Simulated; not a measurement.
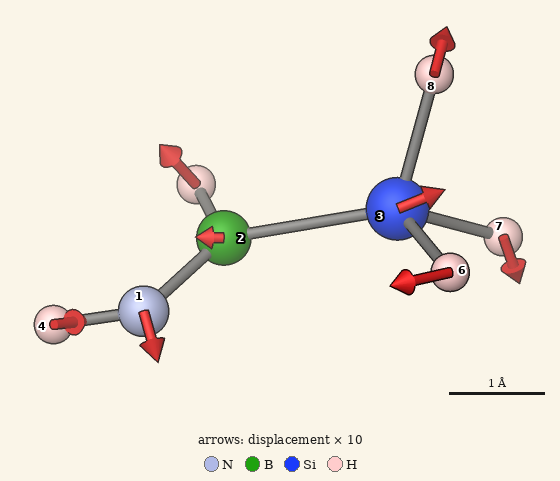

A relaxation of BSiNH5 (charge −1). The starting structure is drawn; red arrows show the displacements, 10 times their true length. The two geometries are superimposed by the best rigid fit.

The picture is a ball-and-stick view, seen from a free direction.

These are results of RKS PBE0-D4/def2-TZVPD, not measurements. (force threshold 0.005 eV/Å; at most 200 steps)

Which element moves most?

Hydrogen: up to 0.082 Å, against 0.059 Å for nitrogen.

What happened in the run?

Over 8 accepted moves (9 points after the start) the energy falls by 0.099 eV. Largest force component: 1.2 eV/Å at the start, 0.0038 eV/Å at the end. The line search rejected the trial step at point 4 of the run, counted from 0. The atom that moves furthest after the best rigid fit is an H atom (0.082 Å). Largest moves by element: H 0.082 Å, N 0.059 Å, Si 0.055 Å, B 0.032 Å. Among the contacts that change: B–Si 1.962 → 2.041 Å, H–Si 1.488 → 1.507 Å, B–H 1.253 → 1.237 Å, H–Si 1.504 → 1.515 Å. Among the angles between lasting bonds that change: B–N–H 118.1° → 111.3°, B–Si–H 122.7° → 117.1°, H–Si–H 98.9° → 103.1°.

The PBE0-D4/def2-TZVPD relaxation behind this (8 atoms in its input) needed 30 s on 2 threads of Arm Neoverse V1. Command: `dft run in.yaml --threads 2 --pin off --events-out ev --progress --plain --max-ram 4352MiB`. The host was shared, and the program was a development build.
